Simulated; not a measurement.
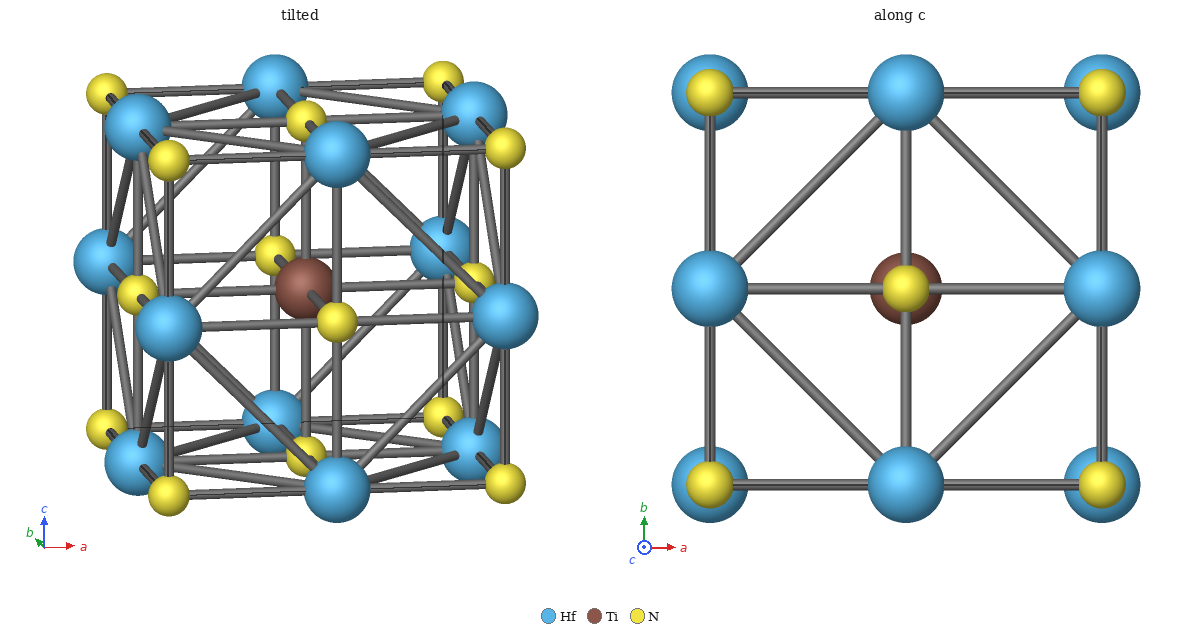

Figure: ball-and-stick view slightly off an axis and along the c axis. The frame is the conventional unit cell; atoms at its boundary are shown with their periodic copies. Cell: a = 4.49 Å, b = 4.49 Å, c = 4.49 Å, α = 90.00°, β = 90.00°, γ = 90.00°.

Origin of the cell: a structure type filled with these elements by a generator (whether the compound takes this form wasn't checked). Earlier steps of the study, as a rule a relaxation of our own, may have changed the cell and positions, so they can lie some per cent off the listed ones. A calculation with the program used it as input.

**What structure is drawn here?**

Formula: Hf$_{3}$TiN$_{4}$. The symmetry is that of Pm-3m (No. 221), on a primitive cubic lattice. The cell comprises 1 formula unit: 3 Hf, 1 Ti, 4 N. Within bonding distance, the neighbour counts come to Hf 14, Ti 6 and N 6. Not all metal-metal contacts are counted.

Computational set-up: unnamed code, DFT r2SCAN, scalar-relativistic, plane waves, PAW, plane-wave cutoff 500 eV, the zone sampled with 8×8×8 points, Gaussian smearing of 0.1 eV, no spin polarisation.

**How large a gap does the method give, if there is one?**

A metal: bands cross the Fermi level.

**Predict the Bader charges.**

Hf +2.09 e; Ti +1.69 e; N -2.01 to -1.98 e.

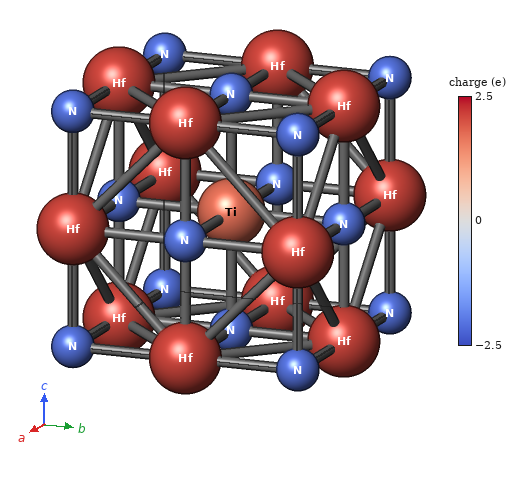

The atoms coloured by those charges. The run's cell of 8 atoms is drawn.

**Does this geometry sit at a stationary point of the energy?**

No. All forces vanish to within 0.01 eV/Å. The pressure is -3.8 GPa, so the cell would contract.

Time and hardware: the r2SCAN single point behind this (8 atoms in its input) took 45 s (wall time) on 4 threads of Arm Neoverse V1, with a peak memory of 0.94 GiB. Launch command: `dft run input.yaml --threads 4 --pin off --max-ram 8192MiB --backend cpu --events-out ev --progress --plain --runs-dir out`. The host was shared with other jobs. The program was a development build.
